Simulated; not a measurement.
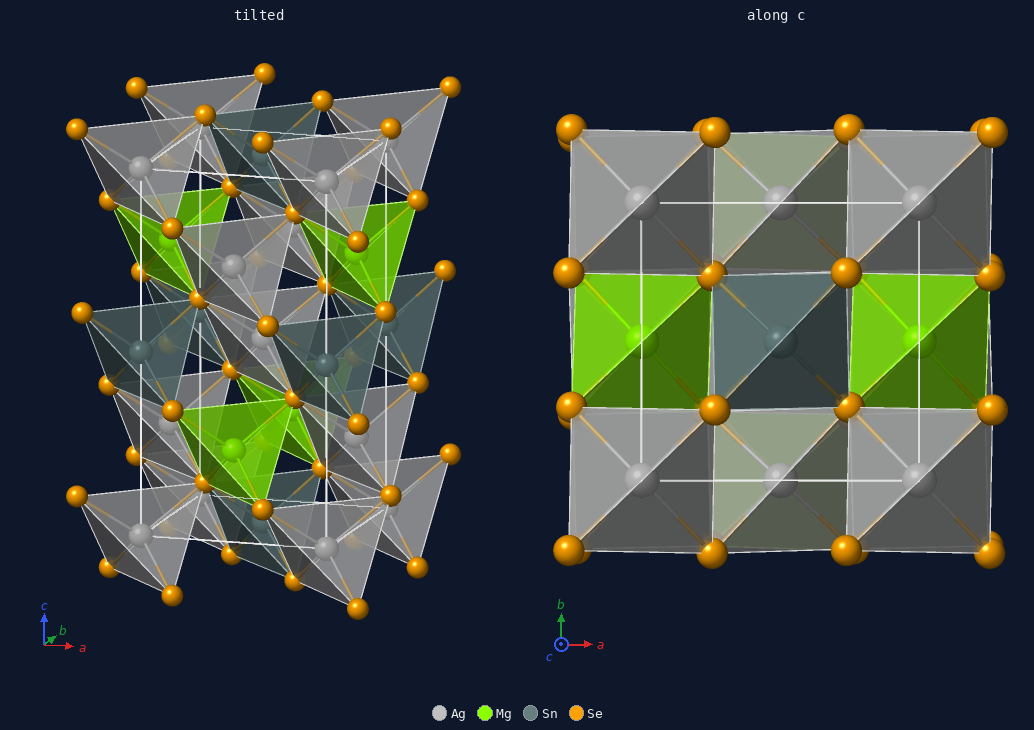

A polyhedral rendering, viewed slightly off an axis and along the c axis. Lines trace the edges of the conventional unit cell. A few atoms beyond the faces are included.

MgAg2SnSe4, space group I-4 (No. 82), a = 6.101 Å, b = 6.101 Å, c = 11.783 Å, α = 90.00°, β = 90.00°, γ = 90.00°. Origin of the cell: a structure type filled with these elements by a generator (whether the compound takes this form wasn't checked). Earlier steps of the study may have refined or changed the cell and positions. It went into a calculation with the program.

This one geometry was computed with an electronic-structure code (DFT, plane waves, PAW) at five levels of theory: PBE0, PBE, HSE06, r2SCAN and PBE with spin-orbit coupling. It was relaxed beforehand with r2SCAN.

Q: Which level gives the highest pressure at this volume, and what does that say about its equilibrium volume?

A: Highest: PBE (1.5 GPa) and PBE with spin-orbit coupling (1.5 GPa), which points to the largest equilibrium volume. Lowest, with the smallest volume: PBE0 (0.1 GPa), HSE06 (0.2 GPa) and r2SCAN (0.0 GPa). Levels within 0.5 GPa of each other can't be told apart.

Q: How does the band gap change with the level of theory?

A: PBE with spin-orbit coupling: a gap of 0.32 eV, direct; PBE: a gap of 0.36 eV, direct; r2SCAN: a gap of 0.76 eV, direct; HSE06: a gap of 1.30 eV, direct; PBE0: a gap of 1.91 eV, direct.

Q: Collect the results in a table.

A:
| level | cutoff (eV) | k-mesh of the run's cell | gap (eV) | pressure (GPa) |
| --- | --- | --- | --- | --- |
| PBE0 | 420 | 4×4×4 | 1.91 | 0.1 |
| PBE | 420 | 6×6×6 | 0.36 | 1.5 |
| HSE06 | 420 | 4×4×4 | 1.30 | 0.2 |
| r2SCAN | 500 | 6×6×6 | 0.76 | 0.0 |
| PBE with spin-orbit coupling | 420 | 6×6×6 | 0.32 | 1.5 |

Gaps are taken on the k-mesh, the band path or extra points of each run.

Cost: 5 timed runs behind this (inputs of 8 atoms) took 13 s to 1.9 min of wall time each (median 45 s), on 2 threads of AMD EPYC 7R13 (Zen 3), plus one NVIDIA H100 GPU for 3 of the runs. For example: PBE band structure, 42 s on 2 threads; r2SCAN single point, 45 s on 2 threads; HSE06 single point, 1.7 min on one NVIDIA H100 GPU, with 2 threads; PBE0 single point, 1.9 min on one NVIDIA H100 GPU, with 2 threads. This isn't a like-for-like benchmark. The hosts were shared, so the times are rough. The program was a development build.
